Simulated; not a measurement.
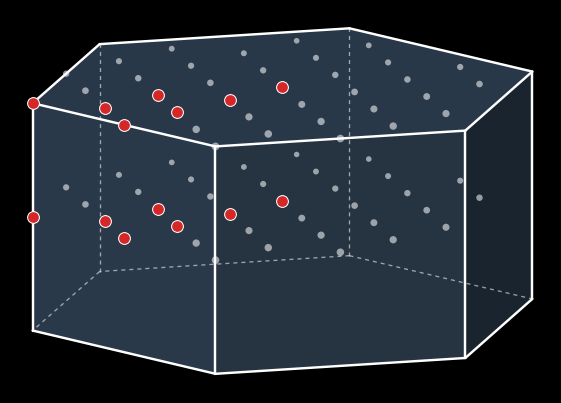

The Γ-centred 6×6×2 k-point mesh of a calculation on CuI (DFT, HSE06, plane waves, PAW), folded into the first Brillouin zone of the 4-atom cell that was run; each point of the zone's surface is drawn once. One point of each star is marked in colour. Space group P6_3/mmc. The structure was generated and need not be a known form of this composition.

```
Cu I
1.0
     4.37554    0.00000    0.00000
    -2.18777    3.78933    0.00000
     0.00000    0.00000    7.25380
Cu I
2 2
Direct
  0.33333 0.66667 0.25000
  0.66667 0.33333 0.75000
  0.66667 0.33333 0.25000
  0.33333 0.66667 0.75000
```

**To how many irreducible points do the crystal's point group and time reversal reduce the mesh (magnetic order left aside)?**

14 of 72.

**List one member of each star with its weight, in the reciprocal vectors of this cell.**

```
 k₁    k₂   k₃  weight
  0     0    0       1
1/6     0    0       6
  0     0  1/2       1
1/3  −1/6    0       6
1/6     0  1/2       6
1/3     0    0       6
1/3  −1/6  1/2       6
1/3     0  1/2       6
1/2  −1/6    0      12
1/2     0    0       3
1/2  −1/6  1/2      12
1/2     0  1/2       3
2/3  −1/3    0       2
2/3  −1/3  1/2       2
```

**How fine is the mesh?**

Spacing |bᵢ|/nᵢ = 0.276, 0.276, 0.433 1/Å (2π included).

The HSE06 single point behind this (4 atoms in its input) was stopped at its time limit after 1.8 min of wall time on 4 threads (processor not recorded). Launch command: `dft run input.yaml --threads 4 --pin off --max-ram 3686MiB --backend cpu --events-out ev --progress --plain --runs-dir out`. The program was a development build.
